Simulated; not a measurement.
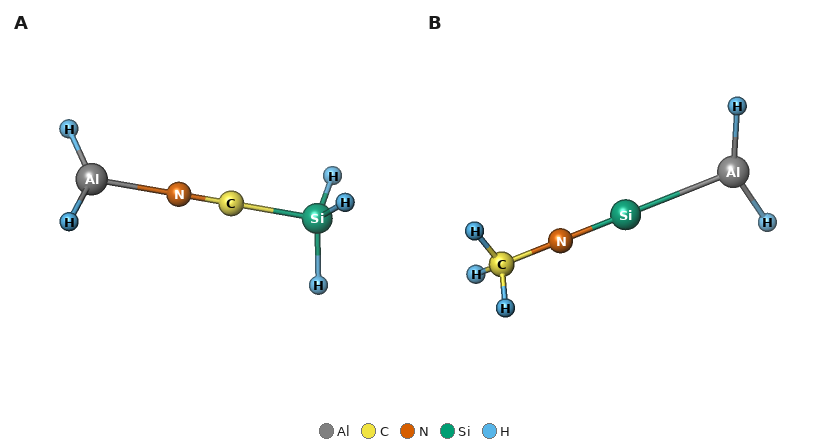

2 stationary structures of one formula. The species has charge +1 and is a spin singlet. Geometries: PBE-D4/def2-SVP. Electronic energies: PBE-D4/def2-SVP, without zero-point energy. No frequency run is at hand to confirm each as a minimum. Each is one conformer, not always the lowest.

Question: Which structure is the most stable?

Answer: A is lowest; B lies 1.207 eV above it.

Cost: of two timed runs behind this (inputs of 9 atoms), the shorter took 8.5 s of wall time and the longer 16 s, on 2 threads of Intel Xeon Platinum 8259CL. The hosts were shared, and the program was a development build.
